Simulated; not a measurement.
Consider GaN (honeycomb monolayer).

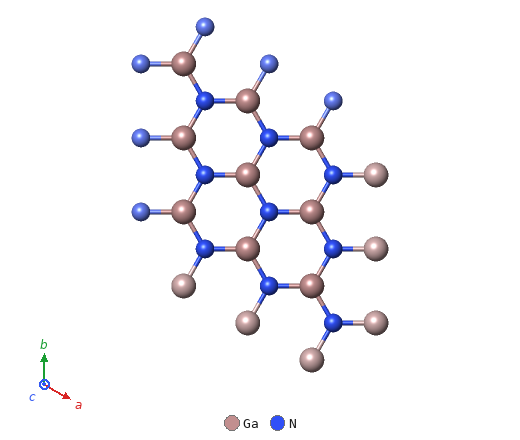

The structure (gallium pink, nitrogen blue). 3×3×1 cells are drawn. Some periodic images of atoms are drawn too.

The cell holds 2 atoms: 1 Ga and 1 N. Its edges and angles: a = 3.207 Å, b = 3.207 Å, c = 23.200 Å, α = 90.0°, β = 90.0°, γ = 120.0°. Vacuum lies along c.

```xyz
2
Lattice="3.2066 0.0000 0.0000 -1.6033 2.7770 0.0000 0.0000 0.0000 23.2000" Properties=species:S:1:pos:R:3
Ga    0.0000    1.8513   11.6000
N     1.6033    0.9257   11.6000
```

The structure was relaxed with PBE-D3(BJ). The runs that relaxed it are not among those shown.

Gaps computed with an electronic-structure code without a self-energy: PBE 2.19 eV and PBE+SOC 2.18 eV.

Question: Estimate the G0W0@PBE gap with 6×6×1 mesh, 245 empty bands, screening to 65 eV, PAW set soft_1 files.

About 4.10 eV: on its mesh the run moves the gap from 2.18 eV by +1.91 eV. Bands and cutoff are finite, so the gap is not at the basis limit. The miss can reach some tenths of an eV and take either sign; the mesh is an error of its own. The mesh in the plane is coarse for a sheet; gap and any exciton binding can still move on denser ones. The many-body steps are scalar-relativistic: spin-orbit coupling is not in them.

Run times and hardware (GaN, 2 atoms, cutoff 420 eV), all on 4 threads of Arm Neoverse V2, shared host:

| run | level | k-mesh | empty bands | screening cutoff | frequencies | wall time |
| --- | --- | --- | --- | --- | --- | --- |
| SCF and bands | PBE | 9×9×1 | – | – | – | 1.8 s |
| G0W0 | PBE | 6×6×1 | 245 | 65 eV | contour deformation | 30 s |
| SCF and bands | PBE, spin-orbit | 9×9×1 | – | – | – | 5 s |

[Paths, hosts, dates, memory and timing lines, banners, echoed tables and standing remarks are left out of the program output.]

[Logs are printed without paths, hosts, clocks, repeated set-up lines and the standing remarks that a program may print on its own settings, such as how far it seeks lower states.]

[Runs of the session that timed out or met a known fault of the program may be left out.]

[Cells called generated may have been cut or substituted from an entry of the Crystallography Open Database or the Materials Project.]

[Hosts, paths, dates, database ids (printed as entryN), source tags and the programs' standing remarks are cut or masked in the printed files.]
